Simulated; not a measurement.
```sh
dft run in.yaml --threads 2 --pin off --events-out ev --progress --plain --max-ram 4352MiB
```

```yaml
crystal:
  periodic: [false, false, false]
  atoms:
    - {symbol: C, position_ang: [-0.795132, 0.096821, -0.005227]}
    - {symbol: Si, position_ang: [0.758594, -0.302431, -0.329017]}
    - {symbol: H, position_ang: [-1.854959, 0.104702, -0.204561]}
    - {symbol: H, position_ang: [1.891507, 0.100918, 0.538805]}
basis:
  gaussian: {orbitals: def2-TZVPP}
hamiltonian: {xc: {name: B3LYP}, dispersion: d4}
```

What structure does this define?

Formula CH2Si. Its SMILES string is `C#[SiH]`. Among its groups: Si–H bond. This geometry has Cs symmetry. All atoms lie on one plane. Coordination: 1 C bent; 1 Si bent.

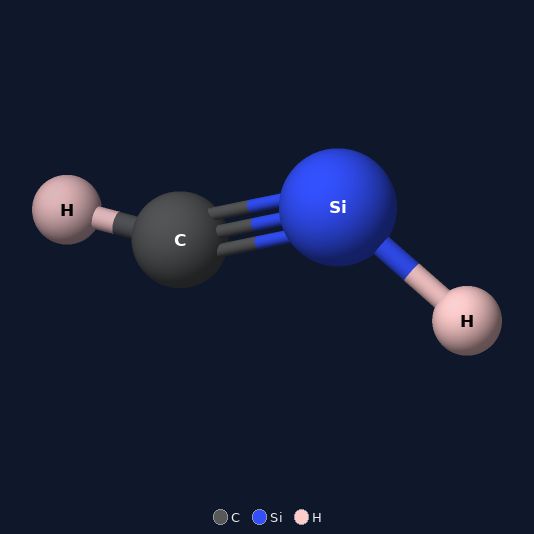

Run time: the B3LYP-D4/def2-TZVPP run behind this (4 atoms in its input) took 0.6 s on 2 threads of Arm Neoverse V2. The host was shared, and the program was a development build.
